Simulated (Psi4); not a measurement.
## Run report: Si₂H₅Br, single-point calculation

Si₂H₅Br, computed with HF/def2-TZVPP, RHF (Psi4 1.11).

The geometry comes from this level: PBE0-D4/def2-TZVP.

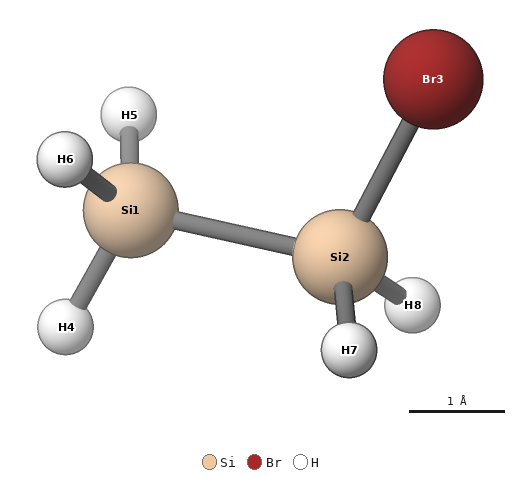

Figure 1. The input geometry (ball-and-stick view, seen at a tilt; atoms are numbered from 1 in the order of the input).

## Input (input.inp)
```
memory 1600 mb

molecule system {
  0 1
  Si    -0.690000     0.902700    -0.398400
  Si     0.515800    -0.969400     0.308800
  Br     2.500800    -0.280200     1.059200
  H     -2.023500     0.479600    -0.905700
  H      0.056200     1.586200    -1.486000
  H     -0.870900     1.834000     0.744600
  H     -0.159800    -1.684200     1.420900
  H      0.763500    -1.925900    -0.799300
  units angstrom
  symmetry c1
}

set basis def2-TZVPP
set scf_type df
set guess sad

result = energy('hf')
print_variables()
```

Machine: 1 thread of Intel Xeon @ 2.90GHz (Ice Lake), 64 GiB of memory available, shared host.

Command:
```bash
psi4 -n 1 input.inp input.out
```

## Output
```
Psi4 1.11 release

   => Loading Basis Set <=

    Name: DEF2-TZVPP
    Role: ORBITAL
    Keyword: BASIS

         ---------------------------------------------------------
                                   SCF
                              RHF Reference
                        1 Threads,   1525 MiB Core
         ---------------------------------------------------------

  ==> Geometry <==

    Molecular point group: c1
    Full point group: C1

    Geometry (in Angstrom), charge = 0, multiplicity = 1:

       Center              X                  Y                   Z               Mass
    ------------   -----------------  -----------------  -----------------  -----------------
         SI          -2.049671388294     1.072000189502    -0.970548475073    27.976926534650
         SI          -0.843871388294    -0.800099810498    -0.263348475073    27.976926534650
         BR           1.141128611706    -0.110899810498     0.487051524927    78.918337600000
         H           -3.383171388294     0.648900189502    -1.477848475073     1.007825032230
         H           -1.303471388294     1.755500189502    -2.058148475073     1.007825032230
         H           -2.230571388294     2.003300189502     0.172451524927     1.007825032230
         H           -1.519471388294    -1.514899810498     0.848751524927     1.007825032230
         H           -0.596171388294    -1.756599810498    -1.371448475073     1.007825032230

  Running in c1 symmetry.

  Rotational constants: A =      0.31197  B =      0.05059  C =      0.04490 [cm^-1]
  Rotational constants: A =   9352.75435  B =   1516.67717  C =   1346.16458 [MHz]
  Nuclear repulsion =  294.142251062097955

  Charge       = 0
  Multiplicity = 1
  Electrons    = 68
  Nalpha       = 34
  Nbeta        = 34

  ==> Algorithm <==

  SCF Algorithm Type is DF.
  DIIS enabled.
  MOM disabled.
  Fractional occupation disabled.
  Guess Type is SAD.
  Energy threshold   = 1.00e-06
  Density threshold  = 1.00e-06
  Integral threshold = 1.00e-12

  ==> Primary Basis <==

  Basis Set: DEF2-TZVPP
    Blend: DEF2-TZVPP
    Number of shells: 74
    Number of basis functions: 202
    Number of Cartesian functions: 226
    Spherical Harmonics?: true
    Max angular momentum: 3

   => Loading Basis Set <=

    Name: (DEF2-TZVPP AUX)
    Role: JKFIT
    Keyword: DF_BASIS_SCF

  ==> Integral Setup <==

  DFHelper Memory: AOs need 0.186 GiB; user supplied 1.118 GiB.
  SCF_SUBTYPE=INCORE selected. In-core MEM_DF algorithm will be used.
  Using in-core AOs.

  ==> MemDFJK: Density-Fitted J/K Matrices <==

    J tasked:                   Yes
    K tasked:                   Yes
    wK tasked:                   No
    Memory [MiB]:              1144
    Algorithm:                 Core
    Schwarz Cutoff:           1E-12
    Mask sparsity (%):       6.9405
    Fitting Condition:        1E-10

   => Auxiliary Basis Set <=

  Basis Set: (DEF2-TZVPP AUX)
    Blend: DEF2-UNIVERSAL-JKFIT
    Number of shells: 166
    Number of basis functions: 612
    Number of Cartesian functions: 781
    Spherical Harmonics?: true
    Max angular momentum: 5

  Minimum eigenvalue in the overlap matrix is 1.9451576715E-03.
  Reciprocal condition number of the overlap matrix is 3.6289663298E-04.
    Using symmetric orthogonalization.

  ==> Pre-Iterations <==

  SCF Guess: Superposition of Atomic Densities via on-the-fly atomic UHF (no occupation information).

   -------------------------
    Irrep   Nso     Nmo
   -------------------------
     A        202     202
   -------------------------
    Total     202     202
   -------------------------

  ==> Iterations <==

                           Total Energy        Delta E     RMS |[F,P]|

   @DF-RHF iter SAD: -3151.02133133139432   -3.15102e+03   0.00000e+00
   @DF-RHF iter   1: -3153.00525490269547   -1.98392e+00   6.04393e-03 ADIIS/DIIS
   @DF-RHF iter   2: -3153.19060557609646   -1.85351e-01   3.34750e-03 ADIIS/DIIS
   @DF-RHF iter   3: -3153.25397892839965   -6.33734e-02   1.87693e-04 ADIIS/DIIS
   @DF-RHF iter   4: -3153.25582044861358   -1.84152e-03   5.67348e-05 DIIS
   @DF-RHF iter   5: -3153.25601731621646   -1.96868e-04   1.32815e-05 DIIS
   @DF-RHF iter   6: -3153.25602710972726   -9.79351e-06   3.34911e-06 DIIS
   @DF-RHF iter   7: -3153.25602753666908   -4.26942e-07   7.27019e-07 DIIS
  Energy and wave function converged.

  ==> Post-Iterations <==

    Orbital Energies [Eh]
    ---------------------

    Doubly Occupied:

       1A   -490.013317     2A    -68.815055     3A    -68.780509
       4A    -65.156253     5A    -58.511045     6A    -58.510301
       7A    -58.510294     8A     -9.829866     9A     -7.440366
      10A     -7.436233    11A     -7.436220    12A     -6.162635
      13A     -6.131965    14A     -4.269231    15A     -4.268255
      16A     -4.268202    17A     -4.238076    18A     -4.237980
      19A     -4.237933    20A     -3.182129    21A     -3.180007
      22A     -3.180007    23A     -3.174976    24A     -3.174975
      25A     -1.013810    26A     -0.758949    27A     -0.679063
      28A     -0.523647    29A     -0.507703    30A     -0.489600
      31A     -0.483434    32A     -0.455979    33A     -0.417574
      34A     -0.392751

    Virtual:

      35A      0.093917    36A      0.112778    37A      0.119809
      38A      0.136877    39A      0.160035    40A      0.171788
      41A      0.182555    42A      0.227993    43A      0.243747
      44A      0.255934    45A      0.268804    46A      0.280877
      47A      0.290022    48A      0.302617    49A      0.315515
      50A      0.332472    51A      0.369779    52A      0.383637
      53A      0.411471    54A      0.414477    55A      0.426421
      56A      0.443238    57A      0.443757    58A      0.470292
      59A      0.475863    60A      0.488938    61A      0.508768
      62A      0.510233    63A      0.572279    64A      0.602941
      65A      0.629869    66A      0.647625    67A      0.677012
      68A      0.693846    69A      0.705472    70A      0.755006
      71A      0.837020    72A      0.838315    73A      0.841980
      74A      0.926056    75A      0.954713    76A      0.955265
      77A      0.994366    78A      1.007387    79A      1.027430
      80A      1.055622    81A      1.090541    82A      1.102940
      83A      1.115433    84A      1.150283    85A      1.188642
      86A      1.200313    87A      1.223334    88A      1.223747
      89A      1.240797    90A      1.291848    91A      1.292437
      92A      1.308225    93A      1.321375    94A      1.382698
      95A      1.383911    96A      1.393404    97A      1.422512
      98A      1.450795    99A      1.453514   100A      1.468979
     101A      1.493457   102A      1.531719   103A      1.567038
     104A      1.573377   105A      1.599612   106A      1.602844
     107A      1.623394   108A      1.633978   109A      1.634336
     110A      1.672170   111A      1.687882   112A      1.703221
     113A      1.721574   114A      1.726113   115A      1.742047
     116A      1.766458   117A      1.766638   118A      1.825292
     119A      1.825379   120A      1.883001   121A      1.884638
     122A      1.911325   123A      1.934297   124A      1.937377
     125A      1.947245   126A      1.956826   127A      1.990040
     128A      2.008527   129A      2.101250   130A      2.128664
     131A      2.213080   132A      2.250794   133A      2.510513
     134A      2.914492   135A      3.027989   136A      3.055437
     137A      3.109512   138A      3.180691   139A      3.437341
     140A      3.481877   141A      3.492266   142A      3.512389
     143A      3.555212   144A      3.599794   145A      3.636512
     146A      3.638932   147A      3.651575   148A      3.688563
     149A      3.778824   150A      3.785907   151A      3.790228
     152A      3.839492   153A      3.853816   154A      3.859520
     155A      3.921371   156A      3.929211   157A      3.966990
     158A      3.994265   159A      4.035851   160A      4.084756
     161A      4.114140   162A      4.122921   163A      4.129166
     164A      4.191064   165A      4.240448   166A      4.246896
     167A      4.270119   168A      4.279417   169A      4.302723
     170A      4.364732   171A      4.415739   172A      4.439296
     173A      4.441162   174A      4.473904   175A      4.479154
     176A      4.524569   177A      4.544706   178A      4.545914
     179A      4.732699   180A      4.765065   181A      4.858408
     182A      4.867852   183A      4.875814   184A      4.912430
     185A      4.977411   186A      5.001068   187A      5.054408
     188A      5.062084   189A      5.411912   190A      5.447600
     191A      5.541637   192A      5.681292   193A      5.691402
     194A      6.895230   195A      6.989307   196A      7.042101
     197A      7.271712   198A      7.307633   199A      7.332591
     200A      8.080696   201A     12.179720   202A     12.588569

    Final Occupation by Irrep:
              A
    DOCC [    34 ]
    NA   [    34 ]
    NB   [    34 ]

  @DF-RHF Final Energy: -3153.25602753666908

   => Energetics <=

    Nuclear Repulsion Energy =            294.1422510620979551
    One-Electron Energy =               -4975.0602071634884851
    Two-Electron Energy =                1527.6619285647218476
    Total Energy =                      -3153.2560275366686255

Computation Completed

Properties will be evaluated at   0.000000,   0.000000,   0.000000 [a0]

Properties computed using the SCF density matrix

 Multipole Moments:

 ------------------------------------------------------------------------------------
     Multipole            Electronic (a.u.)      Nuclear  (a.u.)        Total (a.u.)
 ------------------------------------------------------------------------------------

 L = 1.  Multiply by 2.5417464519 to convert [e a0] to [Debye]
 Dipole X            :         17.5442739          -18.1469538           -0.6026799
 Dipole Y            :         -2.1010806            2.0055907           -0.0954899
 Dipole Z            :          7.5347466           -7.7743263           -0.2395797
 Magnitude           :                                                    0.6555454

 ------------------------------------------------------------------------------------

	total time  =          4 seconds =       0.07 minutes

  Variable Map:
  ----------------------------------------------------------------------------
  "CURRENT ENERGY"           =>   -3153.256027536669
  "CURRENT REFERENCE ENERGY" =>   -3153.256027536669
  "DD SOLVATION ENERGY"      =>       0.000000000000
  "HF KINETIC ENERGY"        =>    3153.241778109548
  "HF POTENTIAL ENERGY"      =>   -6306.497805646217
  "HF TOTAL ENERGY"          =>   -3153.256027536669
  "HF VIRIAL RATIO"          =>       2.000004518977
  "NUCLEAR REPULSION ENERGY" =>     294.142251062098
  "ONE-ELECTRON ENERGY"      =>   -4975.060207163488
  "PCM POLARIZATION ENERGY"  =>       0.000000000000
  "PE ENERGY"                =>       0.000000000000
  "SCF ITERATION ENERGY"     =>   -3153.256027536669
  "SCF ITERATIONS"           =>       7.000000000000
  "SCF TOTAL ENERGY"         =>   -3153.256027536669
  "TWO-ELECTRON ENERGY"      =>    1527.661928564722

  Array Variable Map:
  ----------------------------------------------------------------------------
  "CURRENT DIPOLE"           =>      -0.602679921957 ... -0.239579664502 1 by 3
  "SCF DIPOLE"               =>      -0.602679921957 ... -0.239579664502 1 by 3
  "SCF TOTAL ENERGIES"       =>   -3151.021331331394 ... -3153.256027536669 1 by 8

    Psi4 run time: 0:00:03.73
```

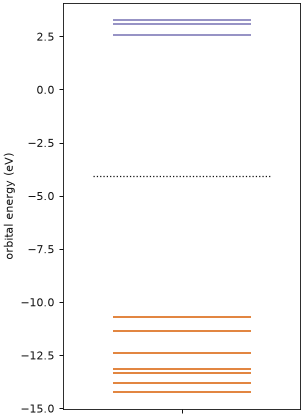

Figure 2. Orbital energies near the frontier; the dotted line parts filled from empty levels, and levels within 0.02 eV of each other stand side by side. Highest filled −10.69 eV, lowest empty 2.56 eV, 13.25 eV apart.

## Key numbers

```json
{"quantity": "outcome", "value": "converged"}
{"quantity": "total energy", "value": "−3153.256028 hartree"}
{"quantity": "basis functions", "value": "202"}
{"quantity": "HOMO", "value": "−10.69 eV"}
{"quantity": "LUMO", "value": "2.56 eV"}
{"quantity": "dipole moment", "value": "1.67 D"}
{"quantity": "wall time", "value": "5.1 s"}
{"quantity": "peak memory", "value": "0.44 GiB"}
```
